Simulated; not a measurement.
# CN on Mg(0001), fcc start, 2x2 cell: photoemission fingerprints, part 2 of 4

Aim: how the adsorbate changes the work function, the valence spectrum and the core levels in CN on Mg(0001), fcc start, 2x2 cell.

DFT, PBE, plane-wave PAW, default files, scalar-relativistic.

So far, work function, upper face (eV): step 2 (the clean face) 3.76.

## Step 3: Relaxation

System of this step: Mg16CN. The cell holds 18 atoms: 1 N, 1 C and 16 Mg. Its edges and angles: a = 6.380 Å, b = 6.380 Å, c = 25.115 Å, α = 90.0°, β = 90.0°, γ = 60.0°. It derives from Mg. How the cell was made: adsorbate; added: CN; site: fcc; coverage 0.25 monolayer; cell: 2x2; on one face. Regions: ad, 2 atoms (1 N and 1 C); L1, 4 atoms (4 Mg); L2, 4 atoms (4 Mg); L3, 4 atoms (4 Mg); rest, 4 atoms (4 Mg). Vacuum lies along c.

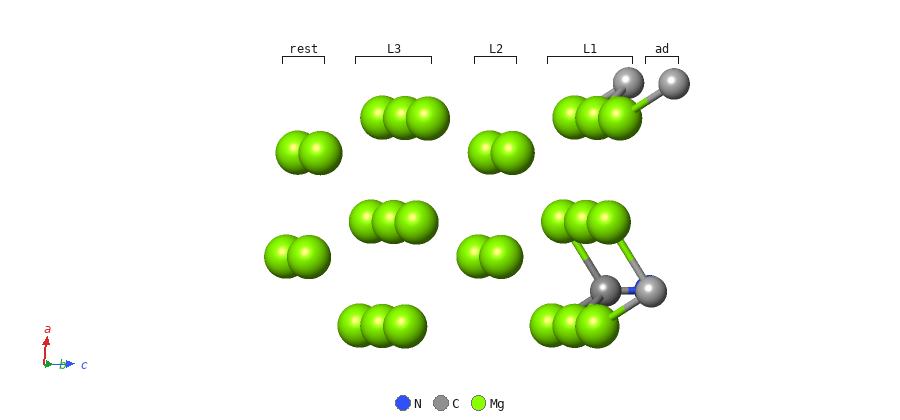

The cell of this step (nitrogen blue, carbon grey, magnesium green). Some periodic images of atoms are drawn too.

Levels and vacuum steps follow bond lengths, so the atoms are relaxed first. 8 atoms are held to stand for the bulk. A dipole correction cancels the field between unlike faces.

Input file input.yaml:

```yaml
crystal:
  lattice:
    - [6.38, 0.0, 0.0]
    - [3.19, 5.5252420761, 0.0]
    - [0.0, 0.0, 25.115]
  atoms:
    - { symbol: "N", position: [0.169111246, 0.166666667, 0.701373681] }
    - { symbol: C, position: [0.166674554, 0.166666667, 0.654389807] }
    - { symbol: Mg, position: [0.0, 0.0, 0.608600438] }
    - { symbol: Mg, position: [0.5, 0.0, 0.608600438] }
    - { symbol: Mg, position: [0.0, 0.5, 0.608600438] }
    - { symbol: Mg, position: [0.5, 0.5, 0.608600438] }
    - { symbol: Mg, position: [0.833333333, 0.333333333, 0.505275732] }
    - { symbol: Mg, position: [0.333333333, 0.333333333, 0.505275732] }
    - { symbol: Mg, position: [0.833333333, 0.833333333, 0.505275732] }
    - { symbol: Mg, position: [0.333333333, 0.833333333, 0.505275732] }
    - { symbol: Mg, position: [0.0, 0.0, 0.401951025] }
    - { symbol: Mg, position: [0.5, 0.0, 0.401951025] }
    - { symbol: Mg, position: [0.0, 0.5, 0.401951025] }
    - { symbol: Mg, position: [0.5, 0.5, 0.401951025] }
    - { symbol: Mg, position: [0.833333333, 0.333333333, 0.298626319] }
    - { symbol: Mg, position: [0.333333333, 0.333333333, 0.298626319] }
    - { symbol: Mg, position: [0.833333333, 0.833333333, 0.298626319] }
    - { symbol: Mg, position: [0.333333333, 0.833333333, 0.298626319] }
kpoints:
  mp_grid: { grid: [6, 6, 1] }
scf:
  occupations: { method: fermi_dirac, width: 0.05 }
  n_extra_bands: 14
hamiltonian:
  xc: pbe
  pseudopotentials: { kind: paw }
output:
  forces: true
  write_potential: true
  volumetric_format: []
efield:
  axis: 3
  dipole_correction: true
relax:
  f_tol: 0.03
  max_steps: 45
  constraints: [{ sites: [10, 11, 12, 13, 14, 15, 16, 17] }]
```

On the command line:

```sh
> dft run input.yaml --threads 8 --pin off --max-ram 20480MiB --backend cpu --events-out ev --progress --plain --runs-dir out
```

Numbers of over 12 decimals in the logs are rounded to 6 here.

The log of the run:

```text
[...]
Crystal: 18 atoms, lattice volume = 885.330 Å³
Basis set: ecut = 420 eV, 17351 PW (Γ), exchange–correlation on 90×90×360 points (8 copies of the dense FFT grid, shifted against one another)
Bands: 99, of which v1, the nominal top of the filled ones, is band 85 counted from 1 (84 counted from 0)
Symmetry: 1 space group operations
[...]
k-points: 20 of 36 (time reversal used)
[...]
SCF iter   1: F=—  HF=-31412.320718 eV  |F-HF|=—  |Δ(HF+E_count)|=         —  Δρ=2.66e-3  dr2=1.07e0  ethr=1.77e-3  p=-0.284 e·Å  D=-5.80e-2 V/Å  ΔV_dip=1.46 eV  dr2_dipole=5.16e-1  V_vac-E_F(+/−)=5.24/3.79 eV  ⟨swp⟩=13.8  Hψ=10627  notcnv=0  defer=13
[...]
SCF iter   6: F=-31412.244112 eV  HF=-31412.244115 eV  |F-HF|=2.88e-6  |Δ(HF+E_count)|=   4.32e-5  Δρ=2.09e-5  dr2=6.11e-6  ethr=1.33e-8  p=-0.191 e·Å  D=-3.90e-2 V/Å  ΔV_dip=0.98 eV  dr2_dipole=1.69e-7  V_vac-E_F(+/−)=4.78/3.80 eV  ⟨swp⟩=11.0  Hψ=16325  notcnv=0
SCF 1 converged in 6 iterations: F = -31412.244112 eV  dr2 = 6.11e-6
[...]
relax step   1: F+E_penalty+E_count = -31412.24411220 eV  Δ(F+E_penalty+E_count) = +0.000e0 eV  max|allowed force component| = 8.948e-1 eV/Å  Δτ_max = 0.0000 Å  (6 SCF iters, dr2 threshold 2.25e-5 eV, accepted)
[...]
SCF iter   5: F=-31412.444441 eV  HF=-31412.444433 eV  |F-HF|=8.05e-6  |Δ(HF+E_count)|=   3.00e-5  Δρ=3.69e-5  dr2=1.38e-5  ethr=2.96e-8  p=-0.233 e·Å  D=-4.76e-2 V/Å  ΔV_dip=1.20 eV  dr2_dipole=2.56e-7  V_vac-E_F(+/−)=4.98/3.79 eV  ⟨swp⟩=10.8  Hψ=16228  notcnv=0
SCF 2 converged in 5 iterations: F = -31412.444441 eV  dr2 = 1.38e-5
relax step   2: F+E_penalty+E_count = -31412.44444131 eV  Δ(F+E_penalty+E_count) = -2.003e-1 eV  max|allowed force component| = 1.008e0 eV/Å  Δτ_max = 0.1920 Å  (5 SCF iters, dr2 threshold 5.00e-5 eV, accepted)
SCF iter   1: F=—  HF=-31412.661104 eV  |F-HF|=—  |Δ(HF+E_count)|=         —  Δρ=1.32e-2  dr2=9.15e-1  ethr=3.06e-3  p=-0.233 e·Å  D=-4.76e-2 V/Å  ΔV_dip=1.20 eV  dr2_dipole=3.27e-2  V_vac-E_F(+/−)=4.98/3.78 eV  ⟨swp⟩=3.1  Hψ=3775  notcnv=0  defer=8
[...]
SCF iter   5: F=-31412.475141 eV  HF=-31412.475135 eV  |F-HF|=6.52e-6  |Δ(HF+E_count)|=   2.12e-5  Δρ=4.24e-5  dr2=1.27e-5  ethr=3.76e-8  p=-0.290 e·Å  D=-5.92e-2 V/Å  ΔV_dip=1.49 eV  dr2_dipole=6.11e-7  V_vac-E_F(+/−)=5.25/3.76 eV  ⟨swp⟩=11.2  Hψ=16100  notcnv=0
SCF 3 converged in 5 iterations: F = -31412.475141 eV  dr2 = 1.27e-5
relax step   3: F+E_penalty+E_count = -31412.47514143 eV  Δ(F+E_penalty+E_count) = -3.070e-2 eV  max|allowed force component| = 3.210e0 eV/Å  Δτ_max = 0.1945 Å  (5 SCF iters, dr2 threshold 6.35e-5 eV, accepted)
[...]
relax step   4: F+E_penalty+E_count = -31412.52183144 eV  Δ(F+E_penalty+E_count) = -4.669e-2 eV  max|allowed force component| = 2.690e-1 eV/Å  Δτ_max = 0.0637 Å  (5 SCF iters, dr2 threshold 1.00e-4 eV, accepted)
[...]
relax step   5: F+E_penalty+E_count = -31412.52162526 eV  Δ(F+E_penalty+E_count) = +2.062e-4 eV  max|allowed force component| = 7.614e-2 eV/Å  Δτ_max = 0.0503 Å  (6 SCF iters, dr2 threshold 4.52e-6 eV, rejected (line search))
[...]
relax step   6: F+E_penalty+E_count = -31412.52376769 eV  Δ(F+E_penalty+E_count) = -1.936e-3 eV  max|allowed force component| = 2.759e-2 eV/Å  Δτ_max = 0.0252 Å  (6 SCF iters, accepted)
[...]
relax step   7: F+E_penalty+E_count = -31412.52370707 eV  Δ(F+E_penalty+E_count) = +6.062e-5 eV  max|allowed force component| = 1.959e-1 eV/Å  Δτ_max = 0.0393 Å  (6 SCF iters, rejected (line search))
[...]
SCF iter   2: F=-31412.523768 eV  HF=-31412.523768 eV  |F-HF|=4.97e-9  |Δ(HF+E_count)|=   1.82e-6  Δρ=1.02e-6  dr2=1.11e-8  ethr=3.34e-11  p=-0.299 e·Å  D=-6.12e-2 V/Å  ΔV_dip=1.54 eV  dr2_dipole=1.32e-9  V_vac-E_F(+/−)=5.30/3.76 eV  ⟨swp⟩=10.9  Hψ=12212  notcnv=0
SCF 8 converged in 2 iterations: F = -31412.523768 eV  dr2 = 1.11e-8
relax step   8: F+E_penalty+E_count = -31412.52376772 eV  Δ(F+E_penalty+E_count) = -2.513e-8 eV  max|allowed force component| = 2.735e-2 eV/Å  Δτ_max = 0.0000 Å  (2 SCF iters, accepted)
NSCF: frozen V_eff on 20 k-points
[...]
SCF converged after 2 iterations
Free energy (F): -31412.523768 eV
[...]
Internal energy: -31412.458854 eV  (E = F + TS)
E sigma→0 (E₀):  -31412.491311 eV
Entropy (-TS):   -0.064913 eV (-3.606 meV/atom)
Fermi energy:    -0.035257 eV
Dipole field:    D = -0.061190 V/Å  (p = -0.299380 e·Å, saw-weighted, corrected)
Work function:   Φ+ = 5.3007 eV   Φ− = 3.7638 eV
[...]
--- Forces (eV/Å), atoms counted from 1 ---
  atom   1  N      0.00075227     0.00002212    -0.02735232
  atom   2  C     -0.00391218    -0.00051177     0.01958327
  atom   3  Mg    -0.00123181    -0.00094679     0.00044879
  atom   4  Mg     0.00338561    -0.00166160    -0.00097813
  atom   5  Mg     0.00045747     0.00303124    -0.00053839
  atom   6  Mg    -0.00028418     0.00002332     0.00454485
  atom   7  Mg    -0.00039066     0.00015574     0.00039177
  atom   8  Mg     0.00011025     0.00012842     0.00015681
  atom   9  Mg    -0.00010482    -0.00000234    -0.00003163
  atom  10  Mg    -0.00011663    -0.00030018     0.00024877
  atom  11  Mg     0.03892896     0.02213843     0.05738032
  atom  12  Mg    -0.03834554     0.02252029     0.05795070
  atom  13  Mg     0.00062227    -0.04462886     0.05767488
  atom  14  Mg    -0.00007535    -0.00000824     0.08429767
  atom  15  Mg     0.06057278    -0.03511608    -0.05979428
  atom  16  Mg    -0.06049998    -0.03483279    -0.05927705
  atom  17  Mg     0.00011309     0.00002175    -0.07510196
  atom  18  Mg    -0.00020893     0.06992860    -0.05956464
  max |Σ_I F_I| component: 2.27e-4 eV/Å
--- Band table (eV; the first three rows and the last of 20) ---
  k-point 0: bands = [... 81 lower, -1.1141, -1.0767, -1.0702, -1.0682, -0.5324, 0.1859, 0.1902, 0.3120, ... 10 higher]
  k-point 1: bands = [... 81 lower, -0.9448, -0.7665, -0.6447, -0.3772, -0.1909, 0.0391, 0.2404, 0.6832, ... 10 higher]
  k-point 2: bands = [... 81 lower, -0.8123, -0.5453, -0.0921, 0.0864, 0.2749, 0.9955, 1.0087, 1.0453, ... 10 higher]
  k-point 19: bands = [... 81 lower, -0.9804, -0.5871, 0.2055, 0.3618, 0.5514, 1.1645, 1.5604, 1.6369, ... 10 higher]
--- Relaxed structure (8 steps of the walk, 6 accepted, 0 SCFs on fresh bases) ---
  F+E_penalty+E_count = -31412.52376772 eV   max|allowed force component| = 2.735e-2 eV/Å
  atoms:
    - { symbol: N, position: [0.171420, 0.166876, 0.716932] }
    - { symbol: C, position: [0.166195, 0.166624, 0.669943] }
    - { symbol: Mg, position: [-0.00155186, -0.00163739, 0.611791] }
    - { symbol: Mg, position: [0.504318, -0.00212283, 0.611863] }
    - { symbol: Mg, position: [-0.00180169, 0.503762, 0.611828] }
    - { symbol: Mg, position: [0.500128, 0.499999, 0.605922] }
    - { symbol: Mg, position: [0.836281, 0.331920, 0.506318] }
    - { symbol: Mg, position: [0.331932, 0.331816, 0.506364] }
    - { symbol: Mg, position: [0.833477, 0.833336, 0.504361] }
    - { symbol: Mg, position: [0.331987, 0.836264, 0.506340] }
    - { symbol: Mg, position: [0.0, 0.0, 0.401951] }
    - { symbol: Mg, position: [0.5, 0.0, 0.401951] }
    - { symbol: Mg, position: [0.0, 0.5, 0.401951] }
    - { symbol: Mg, position: [0.500000, 0.5, 0.401951] }
    - { symbol: Mg, position: [0.833333, 0.333333333, 0.298626319] }
    - { symbol: Mg, position: [0.333333, 0.333333333, 0.298626319] }
    - { symbol: Mg, position: [0.833333, 0.833333, 0.298626319] }
    - { symbol: Mg, position: [0.333333333, 0.833333, 0.298626319] }
```

Elapsed: 2.4 min, on 8 threads of Arm Neoverse V1, shared host; peak memory 3.6 GiB.

This run has no spin polarisation although its electron count is odd.

Step by step:

```tsv
step	energy less that of the first step (eV)	largest force component (eV/Å)
1	0.0000	0.8948
2	-0.2003	1.0079
3	-0.2310	3.2102
4	-0.2777	0.2690
5	-0.2775	0.0761
6	-0.2797	0.0276
7	-0.2796	0.1959
8	-0.2797	0.0274
```

Relaxation steps 5, 7 were tried and not accepted.

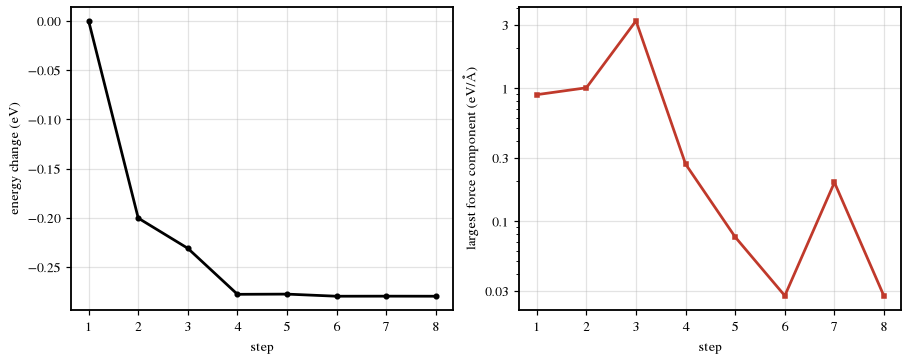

Energy and largest force along the relaxation.

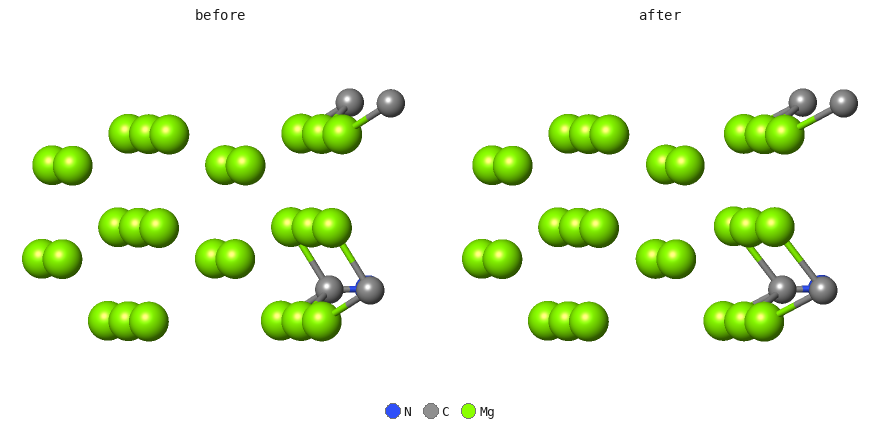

The structure before and after the relaxation, drawn at the same scale.

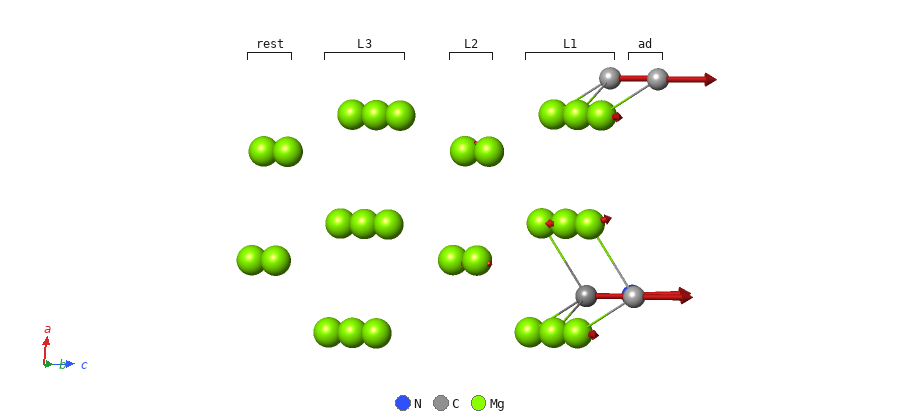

Displacements in the relaxation, exaggerated; the longest in the cell stands for 0.39 Å. Some periodic images of atoms are drawn too.

The atoms that moved most (Å):

```tsv
atom	dx	dy	dz	length
N1	0.015	0.001	0.391	0.391
C2	-0.003	0.000	0.391	0.391
Mg4	0.021	-0.012	0.082	0.085
Mg5	0.001	0.021	0.081	0.084
Mg3	-0.015	-0.009	0.080	0.082
Mg6	0.001	0.000	-0.067	0.067
Mg8	-0.014	-0.008	0.027	0.032
Mg10	0.001	0.016	0.027	0.031
```

This step gave:

```yaml
free_energy: -31412.5238 eV
energy_at_zero_smearing: -31412.4913 eV
smearing_term_ts: 0.06491 eV
fermi_energy: -0.03526 eV
symmetry_operations: 1
work_function_upper_face: 5.300 eV
work_function_lower_face: 3.764 eV
```

The relaxation ends 16 meV an atom lower, with a largest force component of 0.027 eV/Å on the free atoms. Between step 2 and this run (18 atoms) the value for the work function, upper face moves from 3.76 eV to 5.30 eV (+41 %).

(Continued in part 3 of 4.)

[Logs are printed without paths, hosts, clocks, repeated set-up lines and the standing remarks that a program may print on its own settings, such as how far it seeks lower states.]

[Hosts, paths, dates, database ids (printed as entryN), source tags and the programs' standing remarks are cut or masked in the printed files.]

[Maps of the electrostatic potential energy from the program leave out the sawtooth potential of an applied field or a dipole correction, so their vacuum need not be flat; work functions include it.]
